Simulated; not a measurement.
# Neighbours in SnGeTe₂, shell by shell

SnGeTe₂ (space group P4̄m2, No. 115); a = 4.069 Å and c = 8.318 Å. Cell and atoms were relaxed with PBEsol.

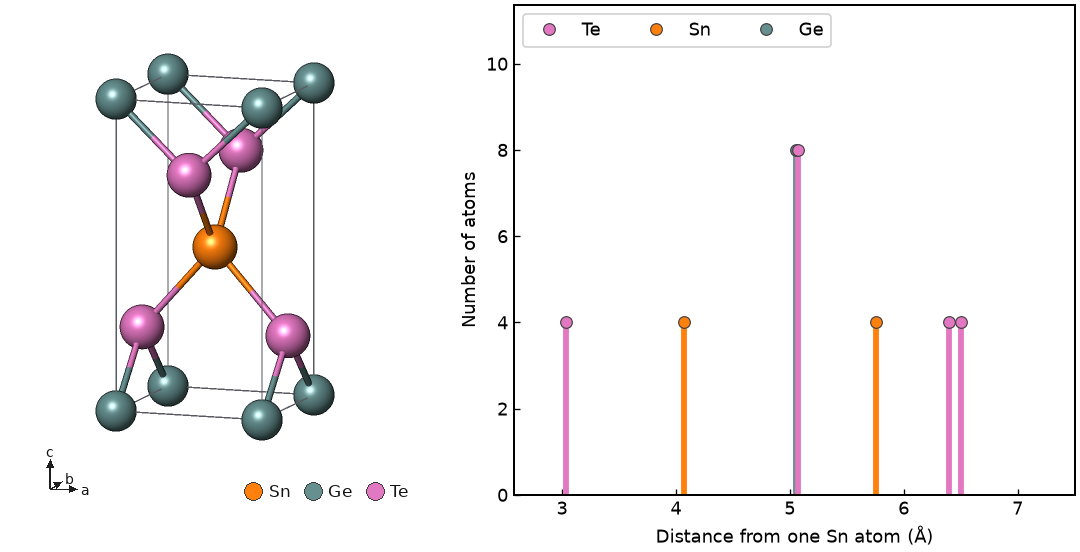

Counting outward from one Sn, the atoms come in shells: 4 Te at 3.03 Å, 4 Sn at 4.07 Å, 8 Ge at 5.06 Å and 8 Te at 5.07 Å. A pair distribution function has its peaks at these distances, each broadened by the atoms' motion. The nearest other Sn atoms lie 4.07 Å away, 1.34 times as far as the first shell.

```
distance (Å)  element  atoms
       3.033       Te      4
       4.069       Sn      4
       5.057       Ge      8
       5.075       Te      8
       5.755       Sn      4
       6.401       Te      4
       6.505       Te      4
```

This arrangement was built for the calculation; it isn't taken from a measured crystal.

The run (cell relaxation, PBEsol, SnGeTe2, 4 atoms, k-mesh 10×10×6, cutoff 420 eV) took 6.8 min on 2 threads of Arm Neoverse V1, shared host.
